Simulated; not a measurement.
CH8OSi2···H2O

Input

```
crystal:
  periodic: [false, false, false]
  atoms:
    - { symbol: Si, position_ang: [-0.57098, 0.095726, 1.070814] }
    - { symbol: O, position_ang: [0.790756, -1.951749, -0.771098] }
    - { symbol: O, position_ang: [-0.188831, 0.702092, -0.447711] }
    - { symbol: Si, position_ang: [-0.789189, 1.416035, -1.819626] }
    - { symbol: H, position_ang: [-1.637483, -0.942849, 0.966888] }
    - { symbol: H, position_ang: [-1.106368, 1.23319, 1.88403] }
    - { symbol: H, position_ang: [1.093286, -1.078943, -0.484319] }
    - { symbol: C, position_ang: [1.004731, -0.556358, 1.838855] }
    - { symbol: H, position_ang: [0.29254, -1.761827, -1.573872] }
    - { symbol: H, position_ang: [-2.076561, 2.121456, -1.545237] }
    - { symbol: H, position_ang: [0.218589, 2.386599, -2.332573] }
    - { symbol: H, position_ang: [-1.024537, 0.362443, -2.854517] }
    - { symbol: H, position_ang: [1.246741, -1.582443, 1.536465] }
    - { symbol: H, position_ang: [0.900212, -0.553685, 2.936811] }
    - { symbol: H, position_ang: [1.847292, 0.110212, 1.595089] }
basis:
  gaussian: { orbitals: def2-SVP }
hamiltonian:
  xc: pbe0
  dispersion: d4
relax:
  f_tol: 0.03
  max_steps: 50
output:
  orbitals: {}
```

Command:

```sh
dft run input.yaml --threads 4 --pin off --max-ram 5120MiB --backend cpu --events-out ev --progress --plain --runs-dir out
```

The fields are those of the relaxed geometry.

Theory: RKS PBE0-D4/def2-SVP.

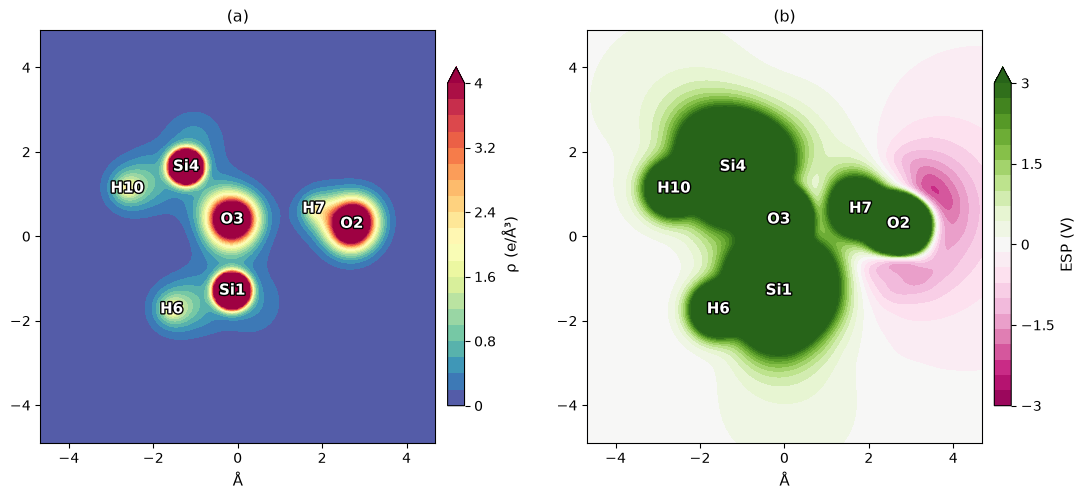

Figure 1. (a) total electron density; (b) molecular electrostatic potential on the plane of atoms O3, Si1 and H6.

**Interpret the plot.**

Atoms in the plane: Si, O and H. O3···H7 (1.96 Å): the density falls to about 0.18 e/Å³ on the way; a closed-shell contact with the geometry of a hydrogen bond. Si–O (1.67 Å): ρ is about 1 e/Å³ halfway. O–H (0.97 Å): ρ is about 3.7 e/Å³ halfway. Si–H (1.50 Å): the density is about 0.77 e/Å³ at the midpoint. Outside the dense part of the complex the potential is most negative (−2.2 V) near O2.

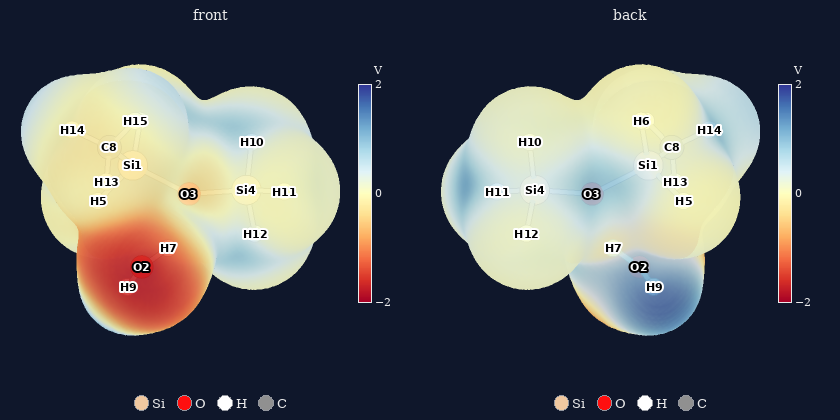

Figure 2. The electrostatic potential painted on the density surface at 0.001 e/bohr³, seen from the front and from behind; the colour scale runs from red (negative) to blue (positive).

**Where is the surface potential most negative and most positive?**

The most negative region (about −1.7 V, or −39 kcal/mol for a unit charge) lies over O2, the most positive (about +1.5 V, or +35 kcal/mol for a unit charge) over H9. O2 is a likely acceptor of a hydrogen bond.

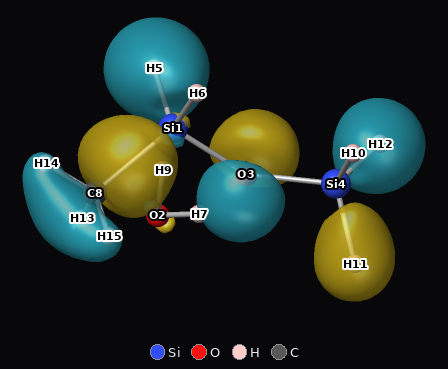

Figure 3. The HOMO−1 at ±0.1 Å⁻³ᐟ² (yellow and cyan are the two phases), seen from one side.

**Describe this orbital and give its energy.**

By Hirshfeld shares it lies mainly on O3 (about 30 %), C8 (about 15 %), Si1 (about 15 %), H5 (about 10 %), Si4 (about 10 %) and H12 (about 10 %). Its energy is −8.55 eV.

Cost: the PBE0-D4/def2-SVP relaxation behind this (15 atoms in its input) took 71 s on 4 threads of Arm Neoverse N1, with a peak memory of 0.32 GiB. The host was shared with other jobs. The program was a development build.
